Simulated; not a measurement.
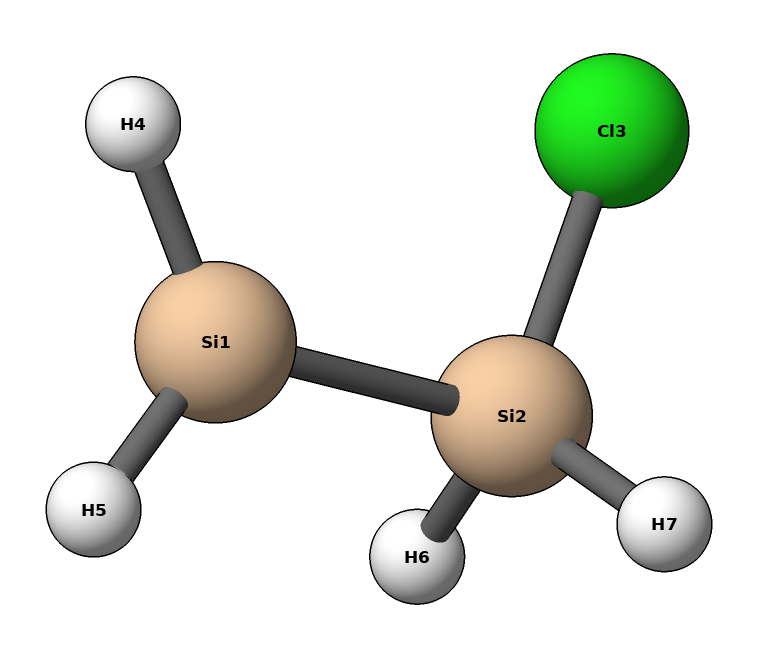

The questions are on Mulliken charges. Charge +1, singlet. The computed structure is the end point of a PBE0-D4/def2-TZVP optimisation. No frequency run is at hand to confirm it as a minimum. Properties computed with RKS PBE0-D4/def2-TZVP.

Give the Mulliken charges atom by atom.

```json
{"atom": "Si1", "value (e)": "0.43"}
{"atom": "Si2", "value (e)": "0.23"}
{"atom": "Cl3", "value (e)": "−0.09"}
{"atom": "H4", "value (e)": "0.13"}
{"atom": "H5", "value (e)": "0.12"}
{"atom": "H6", "value (e)": "0.09"}
{"atom": "H7", "value (e)": "0.09"}
```

Mulliken values depend strongly on the basis set and can even reverse the polarity of a bond.

Cost: the PBE0-D4/def2-TZVP run behind this (7 atoms in its input) took 29 s of wall time on 2 threads of Arm Neoverse N1. The host was shared, and the program was a development build.
